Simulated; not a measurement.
# I(V) of Pd(100) / 5.0 Å / 7 layers Pt(100) / 4.5 Å / Pd(100)

Does scattering inside the middle film matter for Pd(100) / 5.0 Å / 7 layers Pt(100) / 4.5 Å / Pd(100)?

Main program and level: unnamed code; plane-wave DFT, PBE, PAW files; density and current solved under bias between two reservoirs (Landauer), atoms on ideal sites; PAW set soft_1.

## 1. Starting point

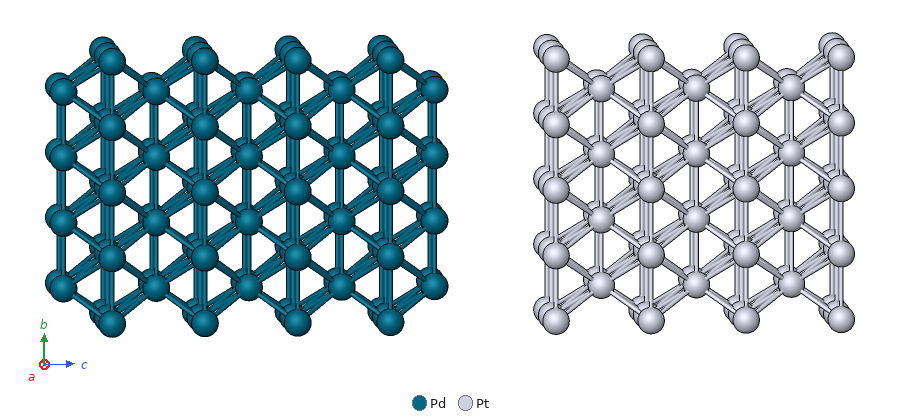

The starting structure, seen in part (palladium blue, platinum light grey). Drawn is a stretch of 33 Å of the 68 Å that the atoms span along c, seen along the normal of the bc plane, with neighbouring cells across it.

The cell holds 33 atoms: 26 Pd and 7 Pt. Cell: a = 2.751 Å, b = 2.751 Å, c = 82.137 Å, α = 90.0°, β = 90.0°, γ = 90.0°. It derives from Pd and Pt. Regions: left lead, 13 atoms (13 Pd); right lead, 13 atoms (13 Pd); film, 7 atoms (7 Pt). Vacuum lies along c.

## 2. With a voltage probe of 50 meV

The density is solved on a 7×7 mesh with one point along the slab's normal, since vacuum closes the cell; the transmission takes a finer 14×14 mesh, because tunnelling weighs small parts of the zone. The current is taken at 300 K, and the energy step of 0.036 eV resolves that Fermi function; the density is filled with the wider smearing of 0.1 eV, which the coarser mesh needs. The outer part of each lead acts as a reservoir. The middle film gets a voltage probe: a level width of 0.05 eV and a Fermi level of its own, at which no net current enters it.

Contents of input.yaml:

```yaml
crystal:
  lattice:
    - [2.7505039575, 0.0, 0.0]
    - [0.0, 2.7505039575, 0.0]
    - [0.0, 0.0, 82.1373757705]
  atoms:
    - { symbol: Pd, position: [0.0, 0.0, 0.0852230782] }
    - { symbol: Pd, position: [0.5, 0.5, 0.1089017018] }
    - { symbol: Pd, position: [0.0, 0.0, 0.1325803253] }
    - { symbol: Pd, position: [0.5, 0.5, 0.1562589489] }
    - { symbol: Pd, position: [0.0, 0.0, 0.1799375724] }
    - { symbol: Pd, position: [0.5, 0.5, 0.203616196] }
    - { symbol: Pd, position: [0.0, 0.0, 0.2272948195] }
    - { symbol: Pd, position: [0.5, 0.5, 0.250973443] }
    - { symbol: Pd, position: [0.0, 0.0, 0.2746520666] }
    - { symbol: Pd, position: [0.5, 0.5, 0.2983306901] }
    - { symbol: Pd, position: [0.0, 0.0, 0.3220093137] }
    - { symbol: Pd, position: [0.5, 0.5, 0.3456879372] }
    - { symbol: Pd, position: [0.0, 0.0, 0.3693665608] }
    - { symbol: Pt, position: [0.5, 0.5, 0.4302401881] }
    - { symbol: Pt, position: [0.0, 0.0, 0.4545080192] }
    - { symbol: Pt, position: [0.5, 0.5, 0.4787758503] }
    - { symbol: Pt, position: [0.0, 0.0, 0.5030436814] }
    - { symbol: Pt, position: [0.5, 0.5, 0.5273115125] }
    - { symbol: Pt, position: [0.0, 0.0, 0.5515793436] }
    - { symbol: Pt, position: [0.5, 0.5, 0.5758471746] }
    - { symbol: Pd, position: [0.0, 0.0, 0.6306334392] }
    - { symbol: Pd, position: [0.5, 0.5, 0.6543120628] }
    - { symbol: Pd, position: [0.0, 0.0, 0.6779906863] }
    - { symbol: Pd, position: [0.5, 0.5, 0.7016693099] }
    - { symbol: Pd, position: [0.0, 0.0, 0.7253479334] }
    - { symbol: Pd, position: [0.5, 0.5, 0.749026557] }
    - { symbol: Pd, position: [0.0, 0.0, 0.7727051805] }
    - { symbol: Pd, position: [0.5, 0.5, 0.796383804] }
    - { symbol: Pd, position: [0.0, 0.0, 0.8200624276] }
    - { symbol: Pd, position: [0.5, 0.5, 0.8437410511] }
    - { symbol: Pd, position: [0.0, 0.0, 0.8674196747] }
    - { symbol: Pd, position: [0.5, 0.5, 0.8910982982] }
    - { symbol: Pd, position: [0.0, 0.0, 0.9147769218] }
kpoints:
  mp_grid: { grid: [7, 7, 1] }
hamiltonian:
  xc: pbe
  pseudopotentials: { kind: paw, paw: { folder: soft_1 } }
scf:
  occupations: { method: fermi_dirac, width: 0.1 }
  max_iter: 80
output:
  current_voltage:
    leads: [[5, 7], [25, 27]]
    bias: [0.5]
    kmesh: [14, 14]
    de: 0.036
    electrode_ends: [12, 20]
    voltage_probe: { sites: [13, 19], broadening: 0.05 }
  write_potential: true
  write_density: true
  volumetric_format: npy
```

On the command line:

```
> dft run input.yaml --threads 4 --pin off --max-ram 15360MiB --backend cpu --events-out ev --progress --plain --runs-dir out
```

Numbers of over 12 decimals in the logs are rounded to 6 here.

What it wrote:

```text
Engine: dft, aarch64-unknown-linux-gnu
Pseudopotentials: kind: paw
Pseudopotential: Pd, paw, valence charge 18, recommended cutoff 420 eV (normal), soft_1/Pd.paw
Pseudopotential: Pt, paw, valence charge 18, recommended cutoff 420 eV (normal), soft_1/Pt.paw
Functional definition: PBE
  parameter kappa = 0.804
  parameter beta = 0.066725
  exchange = pbe_x(kappa = kappa, mu = beta*pi^2/3)
  correlation = pbe_c(beta = beta)
Crystal: 33 atoms, lattice volume = 621.392 Å³
Basis set: ecut = 420 eV, 12375 PW (Γ)
Bands: 357, of which v1, the nominal top of the filled ones, is band 297 counted from 1 (296 counted from 0)
Symmetry: 8 space group operations
Space group: P4mm (ITA 99), of the structure as read, at distance tolerance 8.5e-5 Å
k-points: 10 of 49
Non-local potential: Pd, projectors of the file, l = 0: 2, l = 1: 2, l = 2: 2, l = 3: 1
Non-local potential: Pt, projectors of the file, l = 0: 3, l = 1: 2, l = 2: 2, l = 3: 1
PAW form: soft (Blöchl's): semilocal exchange-correlation on the pseudo side does not see the compensation charge
PAW one-centre angular grid: Pd, 590 points (default); XC on 64 Gauss nodes
PAW one-centre angular grid: Pt, 590 points (default); XC on 64 Gauss nodes
Initial wavefunctions: pseudopotential atomic-orbital guess
Functional: x = pbe(κ = 0.804, μ = 0.219515), c = pbe(β = 0.066725)
SCF iter   1: F=—  HF=-269003.074949 eV  |F-HF|=—  |Δ(HF+E_count)|=         —  Δρ=1.57e-1  dr2=6.23e3  ethr=3.10e-3  ⟨swp⟩=6.0  Hψ=12976  notcnv=0  defer=74
preconditioner: auto → LDOS  [metal: Δε(μ)=0.010 eV  Ē_g=7.696 eV  σ=0.100 eV  W_gap=0.02  n_scr=226 (ndim 8)  ℏωp=27.1 eV  f_vac=0.193  D(μ)=53.85/eV (n_scr^D=678)  β→1.0]
SCF iter   2: F=—  HF=-269149.279678 eV  |F-HF|=—  |Δ(HF+E_count)|=    1.46e2  Δρ=3.04e-1  dr2=8.99e4  ethr=3.10e-3  ⟨swp⟩=3.1  Hψ=9247  notcnv=0  defer=285  recentre
SCF iter   3: F=—  HF=-268969.431757 eV  |F-HF|=—  |Δ(HF+E_count)|=    1.80e2  Δρ=6.95e-2  dr2=7.54e2  ethr=3.10e-3  ⟨swp⟩=3.3  Hψ=8649  notcnv=0  defer=275
SCF iter   4: F=—  HF=-268965.739431 eV  |F-HF|=—  |Δ(HF+E_count)|=    3.69e0  Δρ=3.89e-2  dr2=1.07e3  ethr=3.10e-3  ⟨swp⟩=2.0  Hψ=5611  notcnv=0  defer=322
SCF iter   5: F=—  HF=-268965.803618 eV  |F-HF|=—  |Δ(HF+E_count)|=   6.42e-2  Δρ=3.25e-2  dr2=4.82e2  ethr=3.10e-3  ⟨swp⟩=2.0  Hψ=4246  notcnv=0  defer=323
SCF iter   6: F=—  HF=-268965.640946 eV  |F-HF|=—  |Δ(HF+E_count)|=   1.63e-1  Δρ=3.03e-2  dr2=5.38e2  ethr=3.10e-3  ⟨swp⟩=1.0  Hψ=3239  notcnv=0  defer=323
SCF iter   7: F=—  HF=-268965.128486 eV  |F-HF|=—  |Δ(HF+E_count)|=   5.12e-1  Δρ=1.63e-2  dr2=2.00e2  ethr=3.10e-3  ⟨swp⟩=1.4  Hψ=3248  notcnv=0  defer=323
SCF iter   8: F=—  HF=-268964.949358 eV  |F-HF|=—  |Δ(HF+E_count)|=   1.79e-1  Δρ=4.41e-3  dr2=6.78e0  ethr=3.10e-3  ⟨swp⟩=1.2  Hψ=4115  notcnv=0  defer=325
SCF iter   9: F=—  HF=-268964.945019 eV  |F-HF|=—  |Δ(HF+E_count)|=   4.34e-3  Δρ=3.90e-3  dr2=1.38e1  ethr=1.14e-3  ⟨swp⟩=1.2  Hψ=3362  notcnv=0  defer=332
SCF iter  10: F=—  HF=-268964.936714 eV  |F-HF|=—  |Δ(HF+E_count)|=   8.31e-3  Δρ=7.26e-4  dr2=1.33e-1  ethr=1.14e-3  ⟨swp⟩=1.5  Hψ=3245  notcnv=0  defer=332
SCF iter  11: F=—  HF=-268964.927538 eV  |F-HF|=—  |Δ(HF+E_count)|=   9.18e-3  Δρ=3.59e-4  dr2=1.20e-2  ethr=2.23e-5  ⟨swp⟩=2.0  Hψ=4738  notcnv=0  defer=332
SCF iter  12: F=—  HF=-268964.927429 eV  |F-HF|=—  |Δ(HF+E_count)|=   1.09e-4  Δρ=1.48e-4  dr2=7.29e-3  ethr=2.03e-6  ⟨swp⟩=1.6  Hψ=4114  notcnv=0  defer=332
SCF iter  13: F=—  HF=-268964.927418 eV  |F-HF|=—  |Δ(HF+E_count)|=   1.13e-5  Δρ=9.34e-5  dr2=3.42e-3  ethr=1.23e-6  ⟨swp⟩=1.1  Hψ=3235  notcnv=0  defer=332
SCF iter  14: F=—  HF=-268964.927409 eV  |F-HF|=—  |Δ(HF+E_count)|=   8.77e-6  Δρ=3.53e-5  dr2=5.92e-4  ethr=5.76e-7  ⟨swp⟩=1.2  Hψ=3362  notcnv=0  defer=332
SCF iter  15: F=—  HF=-268964.927433 eV  |F-HF|=—  |Δ(HF+E_count)|=   2.42e-5  Δρ=1.06e-5  dr2=4.33e-6  ethr=9.96e-8  ⟨swp⟩=1.3  Hψ=3591  notcnv=0  defer=332
SCF iter  16: F=—  HF=-268964.927425 eV  |F-HF|=—  |Δ(HF+E_count)|=   8.56e-6  Δρ=5.18e-6  dr2=9.06e-7  ethr=7.29e-10  ⟨swp⟩=2.0  Hψ=4738  notcnv=0  defer=332
SCF iter  17: F=—  HF=-268964.927425 eV  |F-HF|=—  |Δ(HF+E_count)|=   7.97e-9  Δρ=2.29e-6  dr2=1.04e-7  ethr=1.53e-10  ⟨swp⟩=1.6  Hψ=3616  notcnv=0  defer=332
SCF iter  18: F=-268964.927425 eV  HF=-268964.927425 eV  |F-HF|=2.59e-8  |Δ(HF+E_count)|=   1.51e-9  Δρ=1.10e-6  dr2=2.81e-8  ethr=1.68e-11  ⟨swp⟩=12.1  Hψ=12618  notcnv=0
SCF 1 converged in 18 iterations: F = -268964.927425 eV  dr2 = 2.81e-8
  greatest PAW one-centre occupation: 1.000 electrons in one spin orbital (limit 2), on the Pt atom at site 15 (counted from 0), in its partial waves of l = 0
bias +0 V, iteration  1: dr2 5.84e-1 eV, mean Fermi level 15.0104 eV
bias +0 V, iteration  2: dr2 1.75e-2 eV, mean Fermi level 15.0065 eV
bias +0 V, iteration  3: dr2 1.21e-2 eV, mean Fermi level 15.0125 eV
bias +0 V, iteration  4: dr2 1.98e-3 eV, mean Fermi level 15.0094 eV
bias +0 V, iteration  5: dr2 1.59e-4 eV, mean Fermi level 15.0100 eV
bias +0 V, iteration  6: dr2 5.85e-5 eV, mean Fermi level 15.0101 eV
bias +0 V, iteration  7: dr2 2.51e-5 eV, mean Fermi level 15.0100 eV
bias +0 V, iteration  8: dr2 1.39e-6 eV, mean Fermi level 15.0099 eV
bias +0 V, iteration  9: dr2 7.21e-7 eV, mean Fermi level 15.0100 eV
bias +0 V, iteration 10: dr2 5.50e-8 eV, mean Fermi level 15.0100 eV
transmission: 249 of 2484 steps passed
transmission: 497 of 2484 steps passed
[...]
transmission: 2484 of 2484 steps passed
bias +0.5 V, iteration  1: dr2 3.75e3 eV, mean Fermi level 15.0942 eV
bias +0.5 V, iteration  2: dr2 1.06e3 eV, mean Fermi level 15.0336 eV
bias +0.5 V, iteration  3: dr2 2.33e1 eV, mean Fermi level 15.0407 eV
bias +0.5 V, iteration  4: dr2 6.70e0 eV, mean Fermi level 15.0331 eV
bias +0.5 V, iteration  5: dr2 4.40e-1 eV, mean Fermi level 15.0332 eV
bias +0.5 V, iteration  6: dr2 6.00e-2 eV, mean Fermi level 15.0326 eV
bias +0.5 V, iteration  7: dr2 3.92e-2 eV, mean Fermi level 15.0327 eV
bias +0.5 V, iteration  8: dr2 1.06e-3 eV, mean Fermi level 15.0327 eV
bias +0.5 V, iteration  9: dr2 1.54e-3 eV, mean Fermi level 15.0328 eV
bias +0.5 V, iteration 10: dr2 2.73e-5 eV, mean Fermi level 15.0329 eV
bias +0.5 V, iteration 11: dr2 1.55e-5 eV, mean Fermi level 15.0328 eV
bias +0.5 V, iteration 12: dr2 9.33e-6 eV, mean Fermi level 15.0328 eV
bias +0.5 V, iteration 13: dr2 1.67e-6 eV, mean Fermi level 15.0328 eV
bias +0.5 V, iteration 14: dr2 7.22e-7 eV, mean Fermi level 15.0328 eV
bias +0.5 V, iteration 15: dr2 3.93e-8 eV, mean Fermi level 15.0328 eV
transmission: 249 of 2484 steps passed
transmission: 497 of 2484 steps passed
[...]
transmission: 2484 of 2484 steps passed
WARN: The output density's exchange-correlation potential varies sharply where the density is thin. Do not read a vacuum level from v_tot or v_xc, or from such a field of the output density. On a cell that repeats whose density bears no net charge and no dipole along the vacuum's axis use v_es (v_loc + v_h of the components); under efield.dipole_correction with no amplitude use v_es + v_field, which holds any externa [...]
SCF converged after 18 iterations
Free energy (F): -268964.927425 eV
Harris-Foulkes:  -268964.927425 eV  (|F-HF|=2.59e-8)
Internal energy: -268962.856432 eV  (E = F + TS)
E sigma→0 (E₀):  -268963.891928 eV
Entropy (-TS):   -2.070993 eV (-62.757 meV/atom)
Fermi energy:    15.006542 eV
--- Per-component energies (eV) ---
  E_band       = -7706.851928
  E_kinetic    = 15848.078221
  E_local      = -926400.516368  (includes V_loc(G=0)·N_el)
  E_nonlocal   = 11068.292547
  E_hartree    = 455773.588780
  E_xc         = -5225.093642
  E_vxc        = -6450.378415  (∫ρ·V_xc dr)
  E_paw        = -165472.141406  (= ΣΔE_a)
  E_vpaw       = -13319.594410  (= ΣTr[D̂ρ^β])
  E_aug_tail   = 0.014415  (compensation charges beyond the density's cutoff)
  E_ewald      = 345444.921022
  E_smearing   = -2.070993  (= −TS)
  E_closure    = 0.000000  (closes the sum)
  Σ components = -268964.927425   (vs F -268964.927425, Δ=0.00e0)
--- Band table (eV; the first three rows and the last of 10) ---
  k-point 0: bands = [... 293 lower, 14.6641, 14.7814, 14.7815, 14.7887, 14.8702, 14.8703, 14.9208, 14.9208, ... 56 higher]
  k-point 1: bands = [... 293 lower, 14.4457, 14.6039, 14.6042, 14.6049, 14.6689, 14.6797, 14.6801, 14.7707, ... 56 higher]
  k-point 2: bands = [... 293 lower, 14.5963, 14.6008, 14.7405, 14.7407, 14.7923, 14.7926, 14.8066, 14.8713, ... 56 higher]
  k-point 9: bands = [... 293 lower, 15.3587, 15.3593, 15.6707, 15.7161, 16.4821, 17.4480, 17.4481, 17.9549, ... 56 higher]
--- Current–voltage curve ---
  leads      : [5, 7] from 7.00 to 30.34 and [25, 27] from 51.80 to 75.14 Å, reservoirs outside 21.85 and 60.29
  electrodes : end at 30.34 and 51.80 Å
  density    : 397 bands, filled at a thermal energy of 1.000e-1 eV; current at 300 K
  bias (V)   current (A)   every other point   every other energy   edges, levels   drop (V)   electrons moved   misfit (meV)   iterations
        +0      0.0000e0            0.0000e0             0.0000e0        0.0000e0     +0.000            0.00e0           45.1   10
      +0.5     1.5598e-6           8.5195e-7            1.5502e-6       6.5884e-9     +0.496           6.55e-3           45.9   15
  At 0 V the conductance is 2.5789e-6 S, 3.4088e13 S/m².
```

Run time: 20 min. Hardware: 4 threads of Arm Neoverse V1, shared host; peak memory 5.5 GiB.

This step gave:

```yaml
free_energy: -268964.9274 eV
energy_at_zero_smearing: -268963.8919 eV
fermi_energy: 15.01 eV
conductance_at_0_v: 3.41e13 S/m²
conductance_at_0_v_per_cell: 0.03328 G₀
current_at_0p5_v: 1.56e-6 A
voltage_drop_at_0p5_v: 0.4961 V
cell_area: 7.565 Å²
i_v_at_the_lowest_positive_bias_per_cell: 0.04026 G₀
```

Cell area 7.565 Å². Table of current through one cell, I by bias:

```csv
bias (V),"current through one cell, I (μA)"
0.000,0
0.500,1.56
```

Curves for up to five of the biases; the window between the two Fermi levels is ±V/2. Transmission per spin, zone mean against energy, zero at the mean Fermi level; read off at these points:

```csv
energy (eV),0 V,0.5 V
-0.540,-,0.0267
-0.468,-,0.0210
-0.360,-,0.0166
-0.288,0.0165,0.0116
-0.216,0.0145,0.0135
-0.108,0.0136,0.0102
-0.036,0.0135,0.0108
0.000,0.0116,0.0127
0.036,0.0122,0.0170
0.108,0.0122,0.0223
0.216,0.0203,0.0201
0.252,0.0228,0.0150
0.288,0.0223,0.0117
0.360,-,0.0103
0.468,-,0.0126
0.540,-,0.0183
```

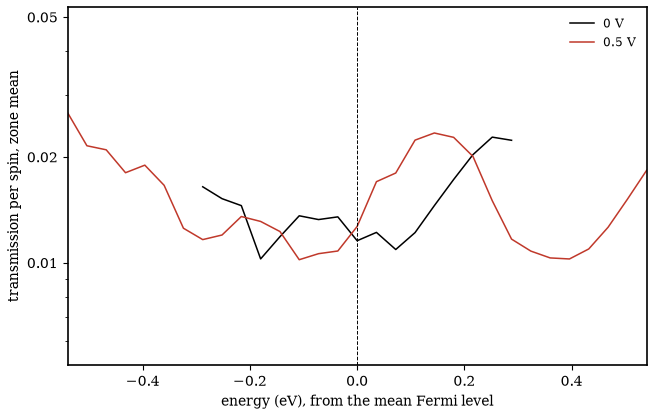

Transmission per spin, zone mean, plotted against energy.

The open channels of the leads at 0 V, zone mean by energy, zero at the Fermi level:

```csv
energy (eV),channels left,channels right
-0.288,2.24,2.24
-0.252,2.27,2.27
-0.216,2.51,2.51
-0.180,2.41,2.41
-0.144,2.37,2.37
-0.108,2.24,2.24
-0.072,2.09,2.09
-0.036,1.80,1.80
0.000,1.47,1.47
0.036,1.19,1.19
0.072,1.07,1.07
0.108,1.03,1.03
0.144,1.05,1.05
0.180,1.05,1.05
0.216,0.781,0.781
0.252,0.781,0.781
0.288,0.658,0.658
```

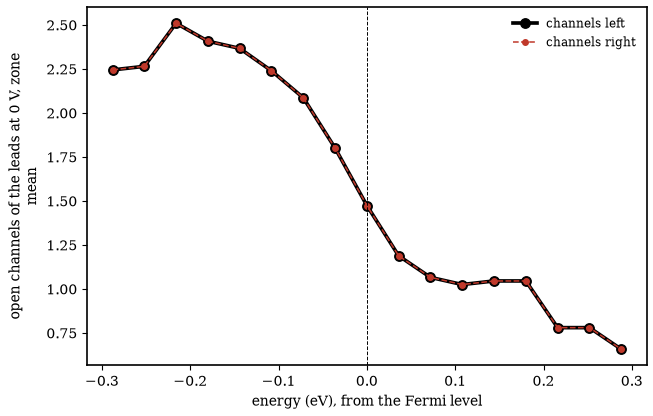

Open channels of the leads at 0 V, zone mean against energy.

Hartree potential energy less that at 0 V, planar mean, 0.5 V against z:

```csv
z (Å),"Hartree potential energy less that at 0 V, planar mean, 0.5 V (eV)"
0,0.0236
5,0.248
10,0.273
15,0.272
20,0.270
25,0.271
30,0.270
35,-0.0951
40,-0.0938
45,-0.0943
50,-0.177
55,-0.225
60,-0.225
65,-0.226
70,-0.226
75,-0.228
80,-0.0744
```

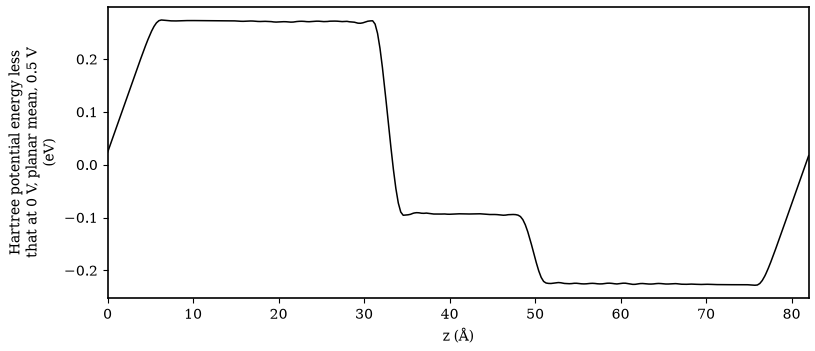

Hartree potential energy less that at 0 V, planar mean, 0.5 V against z.

The biased cycles converged, and the potential of a lead differs from one period to the next by at most 46 meV, within some hundredths of an eV as wanted.

By hand: at 0.5 V the transmission averages 0.0159 per spin between −V/2 and V/2, so I ≈ G0 T V = 7.748×10⁻⁵ S × 0.0159 × 0.5 V = 6.2e-7 A, against 1.6e-6 A from the program's sum. The listed transmission is the coherent part alone; the rest of the current passes by way of the voltage probe.

(Part 1 of 2 ends here.)

[Logs are printed without paths, hosts, clocks, repeated set-up lines and the standing remarks that a program may print on its own settings, such as how far it seeks lower states.]

[Hosts, paths, dates, database ids (printed as entryN), source tags and the programs' standing remarks are cut or masked in the printed files.]
